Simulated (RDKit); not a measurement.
# Geometry relaxation of C$_{6}$H$_{10}$

System: C$_{6}$H$_{10}$, SMILES C=CC(=C)CC.
Method: UFF (RDKit 2026.09.1).

The geometry comes from this level: GFN2-xTB.

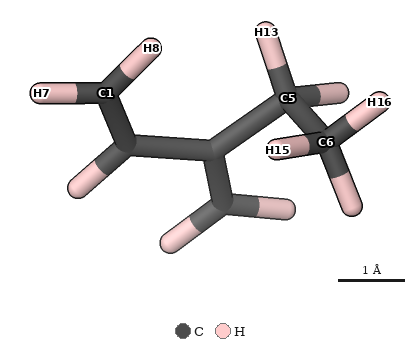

Fig. 1: The structure as given in the input (stick view, seen at a tilt; atoms are numbered from 1 in the order of the input). Bond lengths as drawn: C–C 1.33 to 1.53 Å and C–H 1.08 to 1.09 Å.

**The input (run.py)**
```python
import json
import numpy as np
from rdkit import Chem
from rdkit.Chem import AllChem
from rdkit.Chem import rdDetermineBonds

m = Chem.MolFromXYZFile("mol.xyz")
rdDetermineBonds.DetermineBonds(m, charge=0)
print("perceived SMILES:", Chem.MolToSmiles(Chem.RemoveHs(m)))
symbols = [a.GetSymbol() for a in m.GetAtoms()]
start = m.GetConformer().GetPositions().copy()

ff = AllChem.UFFGetMoleculeForceField(m)
e0 = ff.CalcEnergy()
print(f"start   E = {e0:.5f} kcal/mol")
path, flag, n = [], 1, 0
while flag and n < 2000:
    flag = ff.Minimize(maxIts=20, forceTol=0.0001)
    n += 20
    path.append((n, ff.CalcEnergy(), m.GetConformer().GetPositions().tolist()))
    print(f"{n:5d}   E = {path[-1][1]:.5f} kcal/mol")
print("converged" if flag == 0 else "iteration limit reached")
final = m.GetConformer().GetPositions()
for a, p in zip(symbols, final):
    print(f"{a:<2} {p[0]:11.5f} {p[1]:11.5f} {p[2]:11.5f}")
print(f"energy gained {e0 - path[-1][1]:.4f} kcal/mol")
json.dump(dict(symbols=symbols, start=start.tolist(), start_energy=e0, energy=path[-1][1], final=final.tolist(), path=path, success=flag == 0), open("results.json", "w"))
```

**File mol.xyz**
```
16

C     -0.625920    -2.051740    -0.314310
C      0.508480    -1.433230    -0.008430
C      0.786690    -0.008970    -0.139180
C      1.999450     0.458440     0.156820
C     -0.312520     0.919050    -0.578540
C     -1.264960     1.228500     0.577670
H     -0.733510    -3.115730    -0.186130
H     -1.488990    -1.538610    -0.702460
H      1.337130    -2.017550     0.372780
H      2.242820     1.503770     0.068450
H      2.791940    -0.188300     0.494840
H      0.125400     1.852220    -0.937780
H     -0.869950     0.471810    -1.403700
H     -0.728200     1.728830     1.380900
H     -1.696840     0.313850     0.976550
H     -2.071020     1.877660     0.242520
```

Hardware: 1 thread of Arm Neoverse V2, 24 GiB of memory available, shared host.

Run as:
```bash
python run.py
```

**Log**
```
perceived SMILES: C=CC(=C)CC
start   E = 10.23292 kcal/mol
   20   E = 7.45711 kcal/mol
   40   E = 7.37826 kcal/mol
   60   E = 7.35142 kcal/mol
   80   E = 7.34160 kcal/mol
  100   E = 7.33898 kcal/mol
  120   E = 7.33770 kcal/mol
  140   E = 7.33727 kcal/mol
  160   E = 7.33724 kcal/mol
  180   E = 7.33722 kcal/mol
  200   E = 7.33721 kcal/mol
  220   E = 7.33721 kcal/mol
  240   E = 7.33721 kcal/mol
  260   E = 7.33721 kcal/mol
  280   E = 7.33721 kcal/mol
converged
C     -0.60633    -2.10708    -0.30018
C      0.56283    -1.50432    -0.08188
C      0.76556    -0.03351    -0.15159
C      1.94271     0.47059     0.23450
C     -0.32786     0.91146    -0.60032
C     -1.23198     1.29545     0.56753
H     -0.67445    -3.18474    -0.22646
H     -1.50640    -1.55967    -0.53951
H      1.40828    -2.13354     0.17280
H      2.12505     1.53816     0.22032
H      2.74391    -0.17309     0.57692
H      0.11205     1.83799    -1.03134
H     -0.93146     0.45300    -1.41116
H     -0.64281     1.81228     1.35494
H     -1.71131     0.39424     1.00445
H     -2.02778     1.98278     0.21101
energy gained 2.8957 kcal/mol
```

**Trajectory as extended XYZ (Å, eV, eV/Å), 14 frames, from step=20 to step=280**
```
16
Properties=species:S:1:pos:R:3 step=20 energy=0.32337
C    -0.6096   -2.0874   -0.3063
C     0.5439   -1.4845   -0.0184
C     0.7749   -0.0228   -0.1510
C     1.9784    0.4625    0.1708
C    -0.3190    0.9327   -0.5827
C    -1.2553    1.2605    0.5777
H    -0.6991   -3.1573   -0.1764
H    -1.4755   -1.5530   -0.6667
H     1.3581   -2.1094    0.3360
H     2.1873    1.5220    0.1216
H     2.7837   -0.1879    0.4920
H     0.1124    1.8853   -0.9688
H    -0.8991    0.4970   -1.4242
H    -0.6951    1.7523    1.4024
H    -1.7318    0.3369    0.9641
H    -2.0543    1.9531    0.2299
16
Properties=species:S:1:pos:R:3 step=40 energy=0.31995
C    -0.6102   -2.0929   -0.3028
C     0.5501   -1.4913   -0.0405
C     0.7714   -0.0263   -0.1538
C     1.9636    0.4703    0.1932
C    -0.3227    0.9237   -0.5930
C    -1.2440    1.2677    0.5740
H    -0.6917   -3.1667   -0.1935
H    -1.4889   -1.5506   -0.6201
H     1.3753   -2.1168    0.2809
H     2.1618    1.5342    0.1469
H     2.7635   -0.1746    0.5353
H     0.1130    1.8652   -0.9937
H    -0.9120    0.4809   -1.4234
H    -0.6647    1.7535    1.3884
H    -1.7319    0.3539    0.9720
H    -2.0327    1.9697    0.2300
16
Properties=species:S:1:pos:R:3 step=60 energy=0.31879
C    -0.6075   -2.1008   -0.3010
C     0.5569   -1.4987   -0.0583
C     0.7690   -0.0302   -0.1499
C     1.9552    0.4699    0.2127
C    -0.3247    0.9185   -0.5944
C    -1.2408    1.2825    0.5710
H    -0.6822   -3.1767   -0.2121
H    -1.4982   -1.5573   -0.5807
H     1.3925   -2.1277    0.2300
H     2.1457    1.5356    0.1800
H     2.7583   -0.1751    0.5485
H     0.1142    1.8529   -1.0089
H    -0.9202    0.4679   -1.4164
H    -0.6597    1.7847    1.3747
H    -1.7267    0.3756    0.9860
H    -2.0318    1.9787    0.2188
16
Properties=species:S:1:pos:R:3 step=80 energy=0.31836
C    -0.6081   -2.1027   -0.3009
C     0.5590   -1.5004   -0.0700
C     0.7674   -0.0314   -0.1534
C     1.9486    0.4711    0.2223
C    -0.3258    0.9149   -0.5988
C    -1.2353    1.2867    0.5695
H    -0.6808   -3.1792   -0.2144
H    -1.5022   -1.5568   -0.5642
H     1.3984   -2.1292    0.2048
H     2.1345    1.5379    0.1998
H     2.7501   -0.1723    0.5641
H     0.1126    1.8465   -1.0196
H    -0.9248    0.4617   -1.4156
H    -0.6486    1.7939    1.3651
H    -1.7166    0.3811    0.9946
H    -2.0284    1.9783    0.2167
16
Properties=species:S:1:pos:R:3 step=100 energy=0.31825
C    -0.6063   -2.1054   -0.3001
C     0.5617   -1.5030   -0.0759
C     0.7664   -0.0327   -0.1504
C     1.9463    0.4703    0.2286
C    -0.3271    0.9130   -0.5987
C    -1.2344    1.2925    0.5683
H    -0.6767   -3.1825   -0.2237
H    -1.5039   -1.5590   -0.5499
H     1.4041   -2.1324    0.1881
H     2.1300    1.5375    0.2093
H     2.7483   -0.1739    0.5692
H     0.1128    1.8417   -1.0252
H    -0.9285    0.4570   -1.4128
H    -0.6481    1.8054    1.3598
H    -1.7156    0.3900    0.9999
H    -2.0288    1.9815    0.2133
16
Properties=species:S:1:pos:R:3 step=120 energy=0.31819
C    -0.6069   -2.1056   -0.3004
C     0.5615   -1.5031   -0.0773
C     0.7663   -0.0327   -0.1520
C     1.9451    0.4708    0.2300
C    -0.3272    0.9127   -0.5994
C    -1.2333    1.2924    0.5682
H    -0.6765   -3.1829   -0.2225
H    -1.5048   -1.5585   -0.5484
H     1.4048   -2.1321    0.1847
H     2.1290    1.5380    0.2126
H     2.7464   -0.1732    0.5717
H     0.1123    1.8411   -1.0269
H    -0.9291    0.4562   -1.4127
H    -0.6454    1.8058    1.3587
H    -1.7138    0.3897    1.0008
H    -2.0283    1.9813    0.2129
16
Properties=species:S:1:pos:R:3 step=140 energy=0.31817
C    -0.6064   -2.1067   -0.3003
C     0.5624   -1.5040   -0.0806
C     0.7657   -0.0332   -0.1515
C     1.9434    0.4706    0.2333
C    -0.3277    0.9118   -0.5999
C    -1.2324    1.2948    0.5678
H    -0.6749   -3.1843   -0.2258
H    -1.5060   -1.5594   -0.5417
H     1.4073   -2.1331    0.1759
H     2.1262    1.5381    0.2182
H     2.7447   -0.1733    0.5753
H     0.1122    1.8387   -1.0304
H    -0.9308    0.4537   -1.4113
H    -0.6437    1.8108    1.3561
H    -1.7121    0.3931    1.0035
H    -2.0280    1.9824    0.2113
16
Properties=species:S:1:pos:R:3 step=160 energy=0.31817
C    -0.6064   -2.1068   -0.3002
C     0.5626   -1.5041   -0.0809
C     0.7657   -0.0333   -0.1517
C     1.9432    0.4706    0.2336
C    -0.3277    0.9117   -0.6001
C    -1.2323    1.2948    0.5677
H    -0.6749   -3.1844   -0.2257
H    -1.5061   -1.5595   -0.5413
H     1.4076   -2.1332    0.1753
H     2.1259    1.5381    0.2187
H     2.7444   -0.1731    0.5758
H     0.1121    1.8387   -1.0305
H    -0.9310    0.4536   -1.4115
H    -0.6433    1.8110    1.3557
H    -1.7118    0.3933    1.0037
H    -2.0279    1.9825    0.2114
16
Properties=species:S:1:pos:R:3 step=180 energy=0.31817
C    -0.6063   -2.1070   -0.3002
C     0.5627   -1.5043   -0.0816
C     0.7656   -0.0335   -0.1515
C     1.9429    0.4706    0.2342
C    -0.3278    0.9115   -0.6002
C    -1.2321    1.2953    0.5676
H    -0.6745   -3.1847   -0.2263
H    -1.5063   -1.5596   -0.5400
H     1.4081   -2.1335    0.1735
H     2.1254    1.5381    0.2198
H     2.7441   -0.1731    0.5765
H     0.1121    1.8382   -1.0310
H    -0.9313    0.4532   -1.4112
H    -0.6431    1.8120    1.3552
H    -1.7115    0.3940    1.0042
H    -2.0278    1.9827    0.2111
16
Properties=species:S:1:pos:R:3 step=200 energy=0.31817
C    -0.6063   -2.1070   -0.3002
C     0.5628   -1.5043   -0.0817
C     0.7656   -0.0335   -0.1516
C     1.9428    0.4706    0.2344
C    -0.3278    0.9115   -0.6003
C    -1.2320    1.2953    0.5675
H    -0.6745   -3.1847   -0.2263
H    -1.5064   -1.5596   -0.5398
H     1.4082   -2.1335    0.1732
H     2.1252    1.5381    0.2201
H     2.7440   -0.1731    0.5768
H     0.1120    1.8381   -1.0312
H    -0.9314    0.4531   -1.4112
H    -0.6429    1.8120    1.3551
H    -1.7114    0.3941    1.0043
H    -2.0278    1.9827    0.2111
16
Properties=species:S:1:pos:R:3 step=220 energy=0.31817
C    -0.6063   -2.1071   -0.3002
C     0.5628   -1.5043   -0.0818
C     0.7656   -0.0335   -0.1516
C     1.9427    0.4706    0.2344
C    -0.3278    0.9115   -0.6003
C    -1.2320    1.2954    0.5675
H    -0.6745   -3.1847   -0.2264
H    -1.5064   -1.5597   -0.5396
H     1.4082   -2.1335    0.1730
H     2.1251    1.5381    0.2202
H     2.7439   -0.1731    0.5768
H     0.1121    1.8380   -1.0313
H    -0.9314    0.4531   -1.4112
H    -0.6429    1.8122    1.3550
H    -1.7114    0.3942    1.0044
H    -2.0278    1.9828    0.2110
16
Properties=species:S:1:pos:R:3 step=240 energy=0.31817
C    -0.6063   -2.1071   -0.3002
C     0.5628   -1.5043   -0.0819
C     0.7656   -0.0335   -0.1516
C     1.9427    0.4706    0.2345
C    -0.3279    0.9115   -0.6003
C    -1.2320    1.2954    0.5675
H    -0.6745   -3.1847   -0.2264
H    -1.5064   -1.5597   -0.5396
H     1.4083   -2.1335    0.1729
H     2.1251    1.5382    0.2203
H     2.7439   -0.1731    0.5769
H     0.1120    1.8380   -1.0313
H    -0.9314    0.4530   -1.4112
H    -0.6428    1.8122    1.3550
H    -1.7113    0.3942    1.0044
H    -2.0278    1.9828    0.2110
16
Properties=species:S:1:pos:R:3 step=260 energy=0.31817
C    -0.6063   -2.1071   -0.3002
C     0.5628   -1.5043   -0.0819
C     0.7655   -0.0335   -0.1516
C     1.9427    0.4706    0.2345
C    -0.3279    0.9115   -0.6003
C    -1.2320    1.2954    0.5675
H    -0.6744   -3.1847   -0.2265
H    -1.5064   -1.5597   -0.5395
H     1.4083   -2.1335    0.1728
H     2.1251    1.5381    0.2203
H     2.7439   -0.1731    0.5769
H     0.1120    1.8380   -1.0313
H    -0.9315    0.4530   -1.4112
H    -0.6428    1.8123    1.3549
H    -1.7113    0.3942    1.0045
H    -2.0278    1.9828    0.2110
16
Properties=species:S:1:pos:R:3 step=280 energy=0.31817
C    -0.6063   -2.1071   -0.3002
C     0.5628   -1.5043   -0.0819
C     0.7656   -0.0335   -0.1516
C     1.9427    0.4706    0.2345
C    -0.3279    0.9115   -0.6003
C    -1.2320    1.2954    0.5675
H    -0.6744   -3.1847   -0.2265
H    -1.5064   -1.5597   -0.5395
H     1.4083   -2.1335    0.1728
H     2.1250    1.5382    0.2203
H     2.7439   -0.1731    0.5769
H     0.1120    1.8380   -1.0313
H    -0.9315    0.4530   -1.4112
H    -0.6428    1.8123    1.3549
H    -1.7113    0.3942    1.0045
H    -2.0278    1.9828    0.2110
```

**Summary**

- outcome: converged
- total energy: 0.011693 hartree
- peak memory: 0.073 GiB

The RDKit run behind this (16 atoms in its input) took 0.16 s on one thread of Arm Neoverse V2. The machine was shared, so the time is rough.
